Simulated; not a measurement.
# CdO: zone-centre modes as displacements

CdO (space group P6₃/mmc, No. 194), a = 3.253 Å and c = 5.717 Å. Drawn are two of the zone-centre modes. The arrows give direction and relative size of each atom's displacement. Modes computed with PBEsol by linear response (a plane-wave cutoff of 420 eV and 15 × 15 × 8 k-points), at the computed lattice constants.

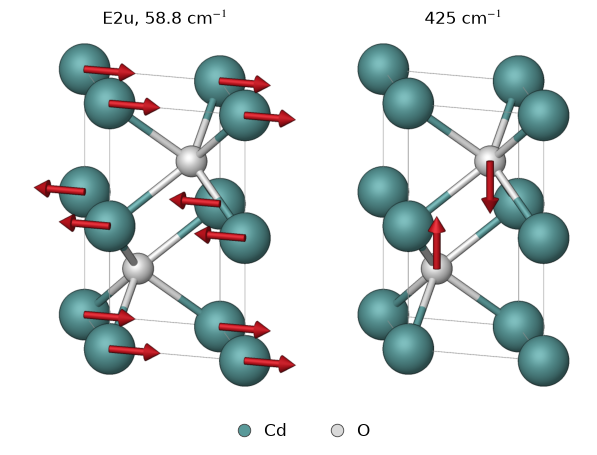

- The E2u mode at 58.8 cm⁻¹ is twofold, so the motion can also point elsewhere; in it the O atoms stay at rest and the Cd atoms move.
- The mode at 425 cm⁻¹: only O atoms move.

The structure was drawn up for calculations; no measured crystal of this kind stands behind it.

Cost of the run (DFPT phonons, PBEsol, CdO, 4 atoms, k-mesh 15×15×8, cutoff 420 eV): 100 s of wall time on 4 threads of Arm Neoverse V1, shared host.
